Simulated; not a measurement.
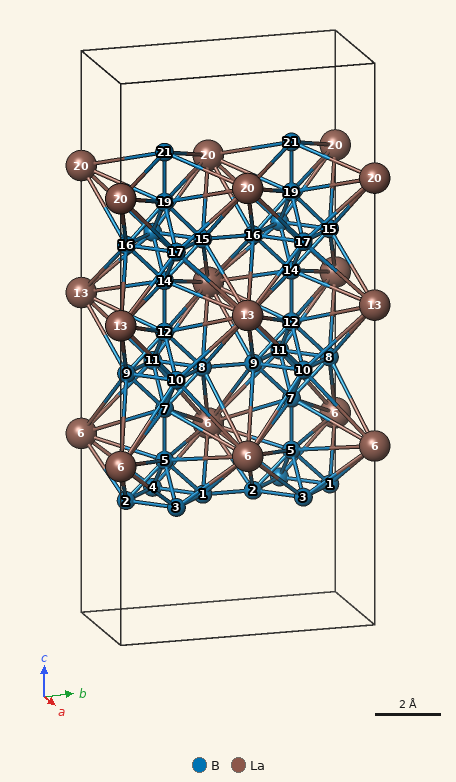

The input geometry (ball-and-stick view of the 1 × 2 repeat of the cell, with the vacuum cut short, seen slightly off an axis; atoms are numbered from 1 in the order of the input). An atom can appear more than once, as a periodic image.

## Run report: LaB$_{6}$, band-structure calculation (part 1 of 2)

- system: LaB$_{6}$ (slab, 21 atoms in the cell)
- method: DFT r2SCAN, scalar-relativistic, plane waves, PAW, no spin polarisation

It belongs to a series of runs on one base structure; here: bands of the relaxed slab. Figures and captions count atoms from 1; the log counts them from 0 in places.

## Output
```
La: projections on atomic orbitals take those of the free atom [Kr 4d10] 4f0 5s2 5p6 5d1 6s2, of charge +0.00 (hamiltonian.pseudopotentials.projection_atoms); the dataset's partial waves leave at most 1.9e-5 of an orbital's norm unspanned inside its sphere
scf.n_extra_bands = 63 over 44 filled bands (N_el = 87.0): the run solves 107 bands
Engine: dft, aarch64-unknown-linux-gnu
Pseudopotentials: kind: paw
Pseudopotential: B, paw, valence charge 3, recommended cutoff 500 eV (meta_gga), B.paw
Pseudopotential: La, paw, valence charge 11, recommended cutoff 500 eV (meta_gga), La.paw
Functional definition: r2SCAN
  parameter k0 = 0.174
  parameter k1 = 0.065
  parameter a1 = 4.9479
  exchange = r2scan_x(k0 = k0, k1 = k1, a1 = a1)
  correlation = r2scan_c
Crystal: 21 atoms, lattice volume = 451.981 Å³
Basis set: ecut = 500 eV, 11527 PW (Γ), exchange–correlation on 128×128×768 points (64 copies of the dense FFT grid, shifted against one another)
Bands: 107, of which v1, the nominal top of the filled ones, is band 44 counted from 1 (43 counted from 0)
Symmetry: 8 space group operations
Space group: P4mm (ITA 99), of the structure as read, at distance tolerance 7.7e-5 Å
k-points: 15 of 64
Non-local potential: B, projectors of the file, l = 0: 2, l = 1: 2, l = 2: 1
Non-local potential: La, projectors of the file, l = 0: 3, l = 1: 2, l = 2: 2, l = 3: 3
PAW form: soft (Blöchl's): semilocal exchange-correlation on the pseudo side does not see the compensation charge
PAW frozen core: B, regenerated for the run's functional (the file was generated under x = pbe(κ = 0.804, μ = 0.2195149727645171), c = pbe(β = 0.06672455060314922))
PAW frozen core: La, regenerated for the run's functional (the file was generated under x = pbe(κ = 0.804, μ = 0.2195149727645171), c = pbe(β = 0.06672455060314922))
PAW one-centre angular grid: B, 302 points (default); XC on 160 Gauss nodes
PAW one-centre angular grid: La, 974 points (default); XC on 160 Gauss nodes
Initial density: superposition of atomic densities (neutral atoms: chi_scale 0, normalization atom), corrected by the library's trained network
Initial wavefunctions: pseudopotential atomic-orbital guess
Functional: x = r2scan, c = r2scan; τ floored in thin density (d = 2e-4 eV/Å³)
SCF iter   1: F=—  HF=-21617.242710 eV  |F-HF|=—  |Δ(HF+E_count)|=         —  Δρ=7.84e-3  dr2=2.02e0  dr2_τ=2.46e0  ethr=1.77e-3  p=0.007 e·Å  D=2.82e-3 V/Å  ΔV_dip=-0.07 eV  dr2_dipole=1.25e0  V_vac-E_F(+/−)=5.53/5.61 eV  ⟨swp⟩=7.2  Hψ=7790  notcnv=0  defer=402
efield: sawtooth ramp at fractional position 0.9808 (placed from the atoms, in the widest stretch of the axis that holds none; the zero of the levels goes with the place), width 0.0400; the density the first Hamiltonian is built on has a dipole p = 0.007 e·Å; the dipole correction subtracts the counter field D = 2.82e-3 V/Å, which shifts the + side's vacuum level by -0.07 eV against the − side's; the planar-averaged density in the ramp window peaks in size at 1.4e-5 e/Å³
preconditioner: auto → LDOS  [metal: Δε(μ)=0.023 eV  Ē_g=13.699 eV  σ=0.100 eV  W_gap=0.13  n_scr=60 (ndim 8)  ℏωp=15.7 eV  f_vac=0.445  D(μ)=4.52/eV (n_scr^D=10)  β→1.0]
SCF iter   2: F=—  HF=-21617.521716 eV  |F-HF|=—  |Δ(HF+E_count)|=   2.79e-1  Δρ=4.43e-3  dr2=4.66e-1  dr2_τ=9.92e-3  ethr=1.77e-3  p=-0.015 e·Å  D=-5.81e-3 V/Å  ΔV_dip=0.15 eV  dr2_dipole=2.45e-1  V_vac-E_F(+/−)=5.74/5.59 eV  ⟨swp⟩=2.7  Hψ=2587  notcnv=0  defer=838
SCF iter   3: F=—  HF=-21617.485414 eV  |F-HF|=—  |Δ(HF+E_count)|=   3.63e-2  Δρ=1.21e-3  dr2=5.55e-2  dr2_τ=3.01e-4  ethr=5.36e-4  p=-0.004 e·Å  D=-1.69e-3 V/Å  ΔV_dip=0.04 eV  dr2_dipole=3.51e-2  V_vac-E_F(+/−)=5.67/5.63 eV  ⟨swp⟩=3.4  Hψ=1386  notcnv=0  defer=838
SCF iter   4: F=—  HF=-21617.483941 eV  |F-HF|=—  |Δ(HF+E_count)|=   1.47e-3  Δρ=4.43e-4  dr2=2.24e-3  dr2_τ=5.49e-5  ethr=6.38e-5  p=-0.005 e·Å  D=-1.97e-3 V/Å  ΔV_dip=0.05 eV  dr2_dipole=3.79e-4  V_vac-E_F(+/−)=5.70/5.64 eV  ⟨swp⟩=2.0  Hψ=1490  notcnv=0  defer=839
SCF iter   5: F=—  HF=-21617.483986 eV  |F-HF|=—  |Δ(HF+E_count)|=   4.47e-5  Δρ=2.00e-4  dr2=1.36e-3  dr2_τ=8.81e-6  ethr=2.57e-6  p=-0.004 e·Å  D=-1.70e-3 V/Å  ΔV_dip=0.04 eV  dr2_dipole=7.78e-4  V_vac-E_F(+/−)=5.70/5.65 eV  ⟨swp⟩=2.2  Hψ=1458  notcnv=0  defer=838
SCF iter   6: F=—  HF=-21617.484058 eV  |F-HF|=—  |Δ(HF+E_count)|=   7.29e-5  Δρ=9.27e-5  dr2=1.30e-4  dr2_τ=1.90e-6  ethr=1.56e-6  p=-0.004 e·Å  D=-1.42e-3 V/Å  ΔV_dip=0.04 eV  dr2_dipole=2.88e-5  V_vac-E_F(+/−)=5.70/5.66 eV  ⟨swp⟩=2.6  Hψ=1166  notcnv=0  defer=838
SCF iter   7: F=—  HF=-21617.484050 eV  |F-HF|=—  |Δ(HF+E_count)|=   8.63e-6  Δρ=3.98e-5  dr2=4.81e-5  dr2_τ=1.48e-7  ethr=1.50e-7  p=-0.003 e·Å  D=-1.36e-3 V/Å  ΔV_dip=0.04 eV  dr2_dipole=2.81e-5  V_vac-E_F(+/−)=5.70/5.66 eV  ⟨swp⟩=2.1  Hψ=1372  notcnv=0  defer=838
SCF iter   8: F=—  HF=-21617.484284 eV  |F-HF|=—  |Δ(HF+E_count)|=   2.34e-4  Δρ=1.50e-5  dr2=2.49e-6  dr2_τ=2.83e-8  ethr=5.53e-8  p=-0.003 e·Å  D=-1.35e-3 V/Å  ΔV_dip=0.04 eV  dr2_dipole=2.07e-7  V_vac-E_F(+/−)=5.70/5.66 eV  ⟨swp⟩=1.3  Hψ=1432  notcnv=0  defer=838
SCF iter   9: F=—  HF=-21617.484284 eV  |F-HF|=—  |Δ(HF+E_count)|=   5.87e-7  Δρ=6.04e-6  dr2=4.68e-7  dr2_τ=9.86e-9  ethr=2.86e-9  p=-0.003 e·Å  D=-1.36e-3 V/Å  ΔV_dip=0.04 eV  dr2_dipole=9.03e-8  V_vac-E_F(+/−)=5.70/5.66 eV  ⟨swp⟩=2.8  Hψ=1438  notcnv=0  defer=838
SCF iter  10: F=-21617.484284 eV  HF=-21617.484284 eV  |F-HF|=6.87e-9  |Δ(HF+E_count)|=   2.69e-8  Δρ=2.50e-6  dr2=7.61e-8  dr2_τ=7.24e-10  ethr=1.15e-10  p=-0.003 e·Å  D=-1.36e-3 V/Å  ΔV_dip=0.04 eV  dr2_dipole=9.63e-9  V_vac-E_F(+/−)=5.70/5.66 eV  ⟨swp⟩=23.7  Hψ=16421  notcnv=0
SCF 1 converged in 10 iterations: F = -21617.484284 eV  dr2 = 7.61e-8
  greatest PAW one-centre occupation: 0.966 electrons in one spin orbital (limit 2), on the La atom at site 5 (counted from 0), in its partial waves of l = 0
```

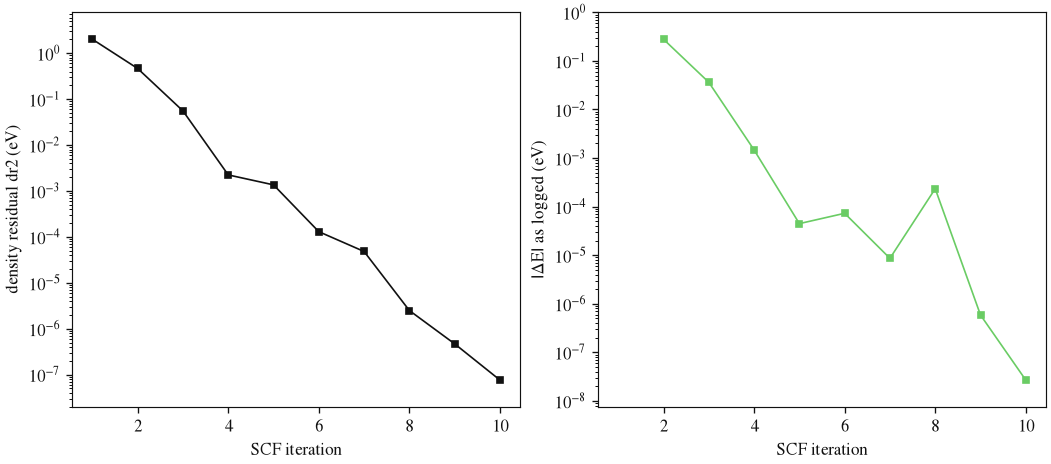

Convergence of the self-consistent field: density residual dr2 and size of the energy change against the SCF iteration. The residual falls at every step.

```
NSCF: frozen V_eff on 37 k-points
efield: sawtooth ramp at fractional position 0.9808 (kept from the solve that this one continues, or follows in the run), width 0.0400; the density the first Hamiltonian is built on has a dipole p = -0.003 e·Å; the dipole correction subtracts the counter field D = -1.36e-3 V/Å, which shifts the + side's vacuum level by +0.04 eV against the − side's; the planar-averaged density in the ramp window peaks in size at 1.2e-7 e/Å³
WARN: The output density's exchange-correlation potential varies sharply where the density is thin. Do not read a vacuum level from v_tot or v_xc, or from such a field of the output density. On a cell that repeats whose density bears no net charge and no dipole along the vacuum's axis use v_es (v_loc + v_h of the components); under efield.dipole_correction with no amplitude use v_es + v_field, which holds any external_charges[].barrier, or the levels of the report's work_function block, which leave it out; under a non-zero efield.amplitude the vacuum is tilted and has no level; on a cell that repeats and bears such a dipole with no correction it is tilted too, and efield.dipole_correction with no amplitude gives each side of its ramp a level where efield: is served; in a cell that repeats whose density bears a net charge (total_charge, or a fill off its count) it is curved and has none; of a slab under crystal.periodic whose density bears no net charge use v_es, which has a level on each side, short of where the two are joined; of another it falls or rises all the way out and has none; of a slab beside external_charges read slab_vacuum_level instead, which it has where they leave it neutral. The grid or the basis barely resolves most such structure, and the values can differ between equally converged runs; as a rule a tighter scf.convergence.dr2_threshold does not remove it. Where the density itself ripples (under the LDA too) a higher basis.ecutwfc lessens it. The files hold the spikes' plane waves up to the density's cutoff. Files: v_tot_of_output_density and the like, and their columns of v_z.tsv (output.write_potential); v_xc_of_output_density and the like, and their columns of v_comp_z.tsv (output.write_potential_components). Measured: with its Gaussian average of σ = 0.25 Å subtracted twice, the exchange-correlation potential is over 0.1 eV at 1677 of the grid points where the equally averaged density (valence and model cores) is under 1e-3 e/Å³, and 0.726 eV at the most among them, at an averaged density of 8.6e-4 e/Å³. The input density's (outcome.potential() and, of a run that writes arrays, v_tot and v_xc) is over 0.1 eV, so measured, at 3502 points of its own thin density, 1.61 eV at the most. See output.write_potential in the manual, Limitations
SCF converged after 10 iterations
Free energy (F): -21617.484284 eV
Harris-Foulkes:  -21617.484284 eV  (|F-HF|=6.87e-9)
Internal energy: -21617.450290 eV  (E = F + TS)
E sigma→0 (E₀):  -21617.467287 eV
Entropy (-TS):   -0.033995 eV (-1.619 meV/atom)
Fermi energy:    2.746647 eV
Dipole field:    D = -0.001450 V/Å  (p = -0.003622 e·Å, saw-weighted, corrected)
Work function:   Φ+ = 5.6984 eV   Φ− = 5.6604 eV
Levels:          The Fermi level and band energies are counted from a zero that moves with the ramp; work functions are not
--- Per-component energies (eV) ---
  E_band       = -667.106590
  E_kinetic    = 1453.550320
  E_local      = -48055.420287  (includes V_loc(G=0)·N_el)
  E_nonlocal   = 490.879256
  E_hartree    = 23424.293468
  E_xc         = -960.587697
  E_vxc        = -1221.690447  (∫ρ·V_xc dr)
  E_paw        = -17757.157278  (= ΣΔE_a)
  E_vpaw       = -242.720489  (= ΣTr[D̂ρ^β])
  E_aug_tail   = -0.000026  (compensation charges beyond the density's cutoff)
  E_vtau       = 59.707363  (kinetic-family band-sum trace: ∫τ·v_τ [+ j·A + Jᵃ·Aᵃ] dr)
  E_efield     = 0.000003  (sawtooth field / dipole correction)
  E_vefield    = -0.035243  (∫n·V_field dr)
  E_ewald      = 19787.118372
  E_core_change = -0.126420  (= ΣΔE_core)
  E_smearing   = -0.033995  (= −TS)
  E_closure    = 0.000000  (closes the sum)
  Σ components = -21617.484284   (vs F -21617.484284, Δ=0.00e0)
--- Forces (eV/Å), atoms counted from 1 ---
  atom   1  B      0.00000000     0.00001803     0.00011452
  atom   2  B      0.00000000    -0.00001803     0.00011452
  atom   3  B      0.00001803     0.00000000     0.00011452
  atom   4  B     -0.00001803     0.00000000     0.00011452
  atom   5  B      0.00000000     0.00000000    -0.00103435
  atom   6  La     0.00000000     0.00000000    -0.00040432
  atom   7  B      0.00000000     0.00000000     0.00118620
  atom   8  B      0.00000000     0.00044042     0.00030071
  atom   9  B      0.00000000    -0.00044042     0.00030071
  atom  10  B      0.00044042     0.00000000     0.00030071
  atom  11  B     -0.00044042     0.00000000     0.00030071
  atom  12  B      0.00000000     0.00000000    -0.00209401
  atom  13  La    -0.00000000     0.00000000    -0.00089980
  atom  14  B     -0.00000000     0.00000000     0.00002326
  atom  15  B      0.00000000     0.00078375    -0.00007904
  atom  16  B      0.00000000    -0.00078375    -0.00007904
  atom  17  B      0.00078375     0.00000000    -0.00007904
  atom  18  B     -0.00078375     0.00000000    -0.00007904
  atom  19  B      0.00000000     0.00000000     0.00211794
  atom  20  La     0.00000000     0.00000000     0.00052730
  atom  21  B      0.00000000     0.00000000    -0.00075643
  max |Σ_I F_I| component: 1.06e-5 eV/Å
--- Band table (eV; the first three rows and the last of 15) ---
  k-point 0: bands = ["-31.6212", "-31.2319", "-30.9261", "-15.4592", "-14.8732", "-14.8732", "-14.7592", "-14.6354", "-14.3900", "-14.3900", "-14.2521", "-14.2521", "-13.3474", "-12.8249", "-11.1333", "-7.9467", "-6.7413", "-5.3885", "-5.1307", "-5.1307", "-5.0619", "-5.0619", "-4.7149", "-4.5388", "-4.4553", "-3.9716", "-3.9075", "-3.6132", "-3.6132", "-3.5840", "-3.2674", "-1.7719", "-0.4390", "-0.4390", "0.0811", "0.3340", "0.3340", "0.9694", "1.0378", "1.4972", "1.6780", "2.0048", "2.2120", "2.7184", "2.7184", "3.2715", "3.2715", "3.5238", "4.3746", "4.4763", "4.4763", "4.5529", "4.8744", "4.8885", "4.9717", "4.9717", "4.9857", "4.9857", "5.1291", "5.1694", "5.2060", "5.2335", "5.2506", "5.2506", "5.5387", "5.5658", "5.5658", "5.5718", "5.6954", "5.6954", "6.0004", "6.0004", "6.0069", "6.0147", "6.3260", "6.3313", "6.3313", "6.4889", "6.7249", "6.7249", "6.9455", "7.6869", "7.8310", "7.8310", "7.8485", "8.1719", "8.2365", "8.2945", "8.5632", "8.5632", "8.5948", "9.1523", "9.6454", "9.7158", "10.3432", "10.4793", "10.7916", "10.7916", "11.3435", "12.0940", "12.2200", "12.2200", "12.5630", "12.7471", "13.1285", "13.1285", "13.4557"]
```

Time and hardware: the r2SCAN single point behind this (21 atoms in its input) took 3.4 min (wall time) on 4 threads of Arm Neoverse V2, with a peak memory of 3.1 GiB. The command was `dft run input.yaml --threads 4 --pin off --max-ram 10240MiB --backend cpu --events-out ev --progress --plain --runs-dir out`. The host was shared, so the time is rough. The program was a development build.
